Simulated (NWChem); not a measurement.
Single-point calculation of C2H6FIn

C2H6FIn, computed with HF/3-21G, RHF (NWChem 7.3.0).

A bond length was changed on purpose from its optimised value.

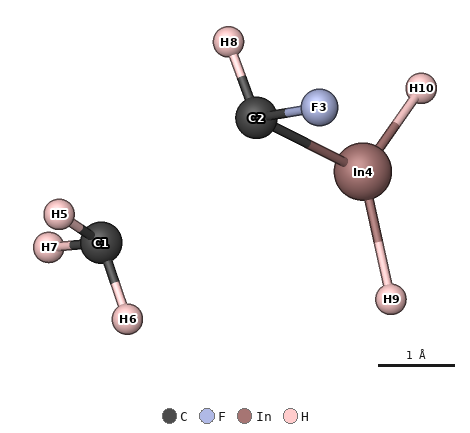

**Figure 1.** The input geometry (ball-and-stick view, seen at a tilt; atoms are numbered from 1 in the order of the input). Sticks mark near contacts.

The input:
```
START work
TITLE "C2H6FIn energy"
memory 2200 mb
charge 0
GEOMETRY units angstroms noautosym nocenter noautoz
C     -0.760493     2.112498    -1.145132
C      0.633800     0.180000     0.137200
F      0.870200     0.597100     1.467800
In    -0.385200    -1.745500     0.423800
H     -0.228393     3.069398    -1.111432
H     -1.751593     2.256498    -0.709032
H     -0.891593     1.838198    -2.196532
H      1.621200     0.055100    -0.315800
H     -2.079900    -1.696200     0.762700
H      0.493100    -3.231500     0.406600
END
BASIS "ao basis" spherical bse
C library 3-21G
F library 3-21G
In library 3-21G
H library 3-21G
END
SCF
thresh 1e-08
maxiter 80
print low
END
TASK scf energy
```

Command:
```bash
nwchem work.nw > work.out
```

Output:
```
Northwest Computational Chemistry Package (NWChem) 7.3.0
             --------------------------------------------------------

           Job information
           ---------------

    nwchem branch   = 7.3.0
    use scalapack   = T
    input           = work.nw
    prefix          = work.
    data base       = ./work.db
    status          = startup
    nproc           =        1

           Memory information
           ------------------

    heap     =     72089594 doubles =      550.0 Mbytes
    stack    =     72089599 doubles =      550.0 Mbytes
    global   =    144179200 doubles =     1100.0 Mbytes (distinct from heap & stack)
    total    =    288358393 doubles =     2200.0 Mbytes
    verify   = yes
    hardfail = no

           Directory information
           ---------------------

  0 permanent = .
  0 scratch   = .

                                NWChem Input Module
                                -------------------

                                  C2H6FIn energy
                                  --------------

 Scaling coordinates for geometry "geometry" by  1.889725989
 (inverse scale =  0.529177249)

                             Geometry "geometry" -> ""
                             -------------------------

 Output coordinates in angstroms (scale by  1.889725989 to convert to a.u.)

  No.       Tag          Charge          X              Y              Z
 ---- ---------------- ---------- -------------- -------------- --------------
    1 C                    6.0000    -0.76049300     2.11249800    -1.14513200
    2 C                    6.0000     0.63380000     0.18000000     0.13720000
    3 F                    9.0000     0.87020000     0.59710000     1.46780000
    4 In                  49.0000    -0.38520000    -1.74550000     0.42380000
    5 H                    1.0000    -0.22839300     3.06939800    -1.11143200
    6 H                    1.0000    -1.75159300     2.25649800    -0.70903200
    7 H                    1.0000    -0.89159300     1.83819800    -2.19653200
    8 H                    1.0000     1.62120000     0.05510000    -0.31580000
    9 H                    1.0000    -2.07990000    -1.69620000     0.76270000
   10 H                    1.0000     0.49310000    -3.23150000     0.40660000

      Atomic Mass
      -----------

      C                 12.000000
      F                 18.998400
      In               114.904100
      H                  1.007825

 Effective nuclear repulsion energy (a.u.)     310.9287506240

            Nuclear Dipole moment (a.u.)
            ----------------------------
        X                 Y               Z
 ---------------- ---------------- ----------------
   -27.6662253105  -121.1486663895    46.7996537017

            XYZ format geometry
            -------------------
    10
 geometry
 C                    -0.76049300     2.11249800    -1.14513200
 C                     0.63380000     0.18000000     0.13720000
 F                     0.87020000     0.59710000     1.46780000
 In                   -0.38520000    -1.74550000     0.42380000
 H                    -0.22839300     3.06939800    -1.11143200
 H                    -1.75159300     2.25649800    -0.70903200
 H                    -0.89159300     1.83819800    -2.19653200
 H                     1.62120000     0.05510000    -0.31580000
 H                    -2.07990000    -1.69620000     0.76270000
 H                     0.49310000    -3.23150000     0.40660000

 ==============================================================================
                                internuclear distances
 ------------------------------------------------------------------------------
       center one      |      center two      | atomic units |  angstroms
 ------------------------------------------------------------------------------
    3 F                |   2 C                |     2.67271  |     1.41434
    4 In               |   2 C                |     4.15226  |     2.19728
    5 H                |   1 C                |     2.07003  |     1.09541
    6 H                |   1 C                |     2.06422  |     1.09234
    7 H                |   1 C                |     2.06825  |     1.09447
    8 H                |   2 C                |     2.06644  |     1.09351
    9 H                |   4 In               |     3.26725  |     1.72896
   10 H                |   4 In               |     3.26212  |     1.72624
 ------------------------------------------------------------------------------
                         number of included internuclear distances:          8
 ==============================================================================

 ==============================================================================
                                 internuclear angles
 ------------------------------------------------------------------------------
        center 1       |       center 2       |       center 3       |  degrees
 ------------------------------------------------------------------------------
    5 H                |   1 C                |   6 H                |   108.26
    5 H                |   1 C                |   7 H                |   107.86
    6 H                |   1 C                |   7 H                |   107.93
    3 F                |   2 C                |   4 In               |   102.31
    3 F                |   2 C                |   8 H                |   105.81
    4 In               |   2 C                |   8 H                |   111.88
    2 C                |   4 In               |   9 H                |   117.07
    2 C                |   4 In               |  10 H                |   121.14
    9 H                |   4 In               |  10 H                |   121.68
 ------------------------------------------------------------------------------
                            number of included internuclear angles:          9
 ==============================================================================

                      Basis "ao basis" -> "" (spherical)
                      -----
  [basis functions not shown]

 Summary of "ao basis" -> "" (spherical)
 ------------------------------------------------------------------------------
       Tag                 Description            Shells   Functions and Types
 ---------------- ------------------------------  ------  ---------------------
 C                           3-21G                   5        9   3s2p
 F                           3-21G                   5        9   3s2p
 In                          3-21G                  13       31   6s5p2d
 H                           3-21G                   2        2   2s

                                 NWChem SCF Module
                                 -----------------

                                  C2H6FIn energy

  ao basis        = "ao basis"
  functions       =    70
  atoms           =    10
  closed shells   =    38
  open shells     =     0
  charge          =   0.00
  wavefunction    = RHF
  input vectors   = atomic
  output vectors  = ./work.movecs
  use symmetry    = F
  symmetry adapt  = F

 Forming initial guess at       0.0s

 Starting SCF solution at       0.2s

       Final RHF  results
       ------------------

         Total SCF energy =  -5892.199365465716
      One-electron energy =  -8756.926484803862
      Two-electron energy =   2553.798368714121
 Nuclear repulsion energy =    310.928750624026

        Time for solution =      4.7s

 Task  times  cpu:        4.9s     wall:        4.9s
 Total times  cpu:        4.9s     wall:        4.9s
```

Key numbers:

| quantity | value |
| --- | --- |
| outcome | converged |
| total energy | −5892.199365 hartree |
| basis functions | 70 |
| hardware | 1 thread of Intel Xeon (Granite Rapids), 32 GiB of memory available, shared host |
| wall time | 5.7 s |
| peak memory | 0.097 GiB |
